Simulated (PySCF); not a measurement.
# CH7BClPSi: excited-state calculation

- system: CH7BClPSi
- method: TDDFT KT2/MINI, vertical, gas phase, core orbitals frozen in the response (PySCF 2.14.0)

Some settings of this run were made unusual or wrong on purpose. The geometry comes from this level: GFN2-xTB.

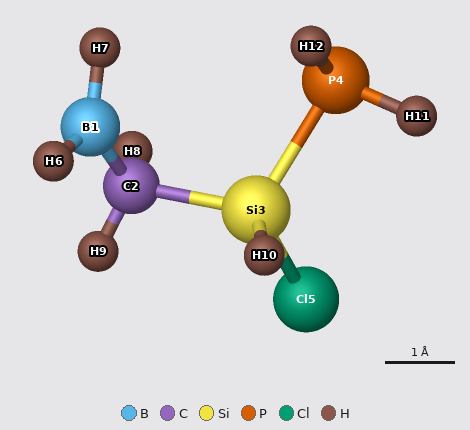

**Figure 1.** The structure as given in the input (ball-and-stick view, seen at a tilt; atoms are numbered from 1 in the order of the input).

Input:
```
{"job": {"kind": "uv", "xc": "KT2", "basis": "MINI", "nstates": 3, "ntriplets": 2, "tda": false, "scf": {"guess": "random", "max_cycle": 74}}, "charge": 0, "multiplicity": 1}
B     -1.662416     0.880754    -0.140227
C     -1.130069    -0.557178    -0.364072
Si     0.596398    -0.685144     0.458797
P      2.056893     0.523561    -0.750405
Cl     1.205875    -2.620172     0.366418
H     -2.333050     1.126346     0.785968
H     -1.346170     1.739554    -0.869846
H     -0.982497    -0.800282    -1.417217
H     -1.752752    -1.334450     0.076183
H      0.531795    -0.354005     1.888579
H      3.119258     0.345186     0.122507
H      1.697933     1.735145    -0.182712
```

The first line tells a small driver script what to run in PySCF; the rest is the geometry in Å.

Hardware: 1 CPU thread, shared host.

Launch command:
```bash
OMP_NUM_THREADS=1 python <driver script> task.json out
```

The program's output:
```
start from random orthonormal orbitals
final grid: 95624 points
cycle   1  E = -1139.4761496073  dE = -1.957e+02  |g| = 1.808e+00  |ddm| = 2.095e+01
cycle   2  E = -1124.8258780478  dE =  1.465e+01  |g| = 2.098e+00  |ddm| = 3.025e+01
cycle   3  E = -1161.4974890107  dE = -3.667e+01  |g| = 7.319e-01  |ddm| = 2.483e+01
cycle   4  E = -1161.8180309707  dE = -3.205e-01  |g| = 3.555e-01  |ddm| = 3.305e+00
cycle   5  E = -1161.7572132512  dE =  6.082e-02  |g| = 4.835e-01  |ddm| = 1.400e+00
cycle   6  E = -1161.7998991620  dE = -4.269e-02  |g| = 3.850e-01  |ddm| = 3.933e-01
cycle   7  E = -1161.8782273096  dE = -7.833e-02  |g| = 7.736e-02  |ddm| = 1.081e+00
cycle   8  E = -1161.8814564299  dE = -3.229e-03  |g| = 4.305e-02  |ddm| = 2.401e-01
cycle   9  E = -1161.8820882661  dE = -6.318e-04  |g| = 1.527e-02  |ddm| = 7.591e-02
cycle  10  E = -1161.8822258348  dE = -1.376e-04  |g| = 2.127e-03  |ddm| = 5.227e-02
cycle  11  E = -1161.8822287992  dE = -2.964e-06  |g| = 3.762e-04  |ddm| = 9.263e-03
cycle  12  E = -1161.8822288899  dE = -9.066e-08  |g| = 5.237e-05  |ddm| = 1.453e-03
cycle  13  E = -1161.8822288915  dE = -1.586e-09  |g| = 1.658e-05  |ddm| = 2.004e-04
cycle  14  E = -1161.8822288916  dE = -1.560e-10  |g| = 3.284e-06  |ddm| = 5.494e-05
converged SCF energy = -1161.8822288916

Static polarisability (au): isotropic 61.842, principal 42.955 66.865 75.705

Singlet excitations
state   eV       nm        f      main configurations
  1   3.1769    390.3   0.00063   H->L 1.00
  2   3.9769    311.8   0.00270   H-1->L 0.65, H-2->L 0.35
  3   4.2028    295.0   0.04873   H-2->L 0.64, H-1->L 0.34

Triplet excitations (Tamm-Dancoff, eV): 3.1309 3.7741
```

Outcome:

| quantity | value |
| --- | --- |
| outcome | converged |
| total energy | −1161.882229 hartree |
| HOMO | −8.07 eV |
| LUMO | −4.93 eV |
| dipole moment | 0.38 D |
| mean polarisability | 61.84 a.u. |
| lowest singlet excitation | 3.18 eV |
| wall time | 5.6 s |
| peak memory | 0.33 GiB |

Diagnosis:

Some settings of this run were drawn to be unusual or wrong. It converged; results that depend on the unusual settings are not reference values.

Hardware: one thread of Arm Neoverse V1. The machine was shared with other jobs.
